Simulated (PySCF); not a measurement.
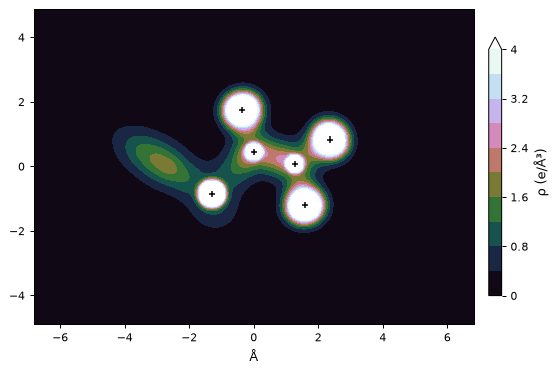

The total electron density on a plane through atoms (crosses mark nuclei in the plane).

Computed with PBE0/def2-SVPD, SCF density, gas phase (PySCF).

Candidates:
A. C4H2F3O2P
B. C5H11B (SMILES BC[C@H](C)C=C)
C. C2H9AsOSi2

> Which candidate gave the map?

Candidate A: C4H2F3O2P on the plane of atoms C6, C8 and F9, which holds P, C and F. C–F (1.32 Å): the density is about 2.5 e/Å³ at the midpoint.

Run times: 3 timed runs behind this (TDDFT PBE0/def2-SVPD; inputs of 12 to 17 atoms) needed 30 to 59 s of wall time each, on one thread of Arm Neoverse V1. The hosts were shared with other jobs.
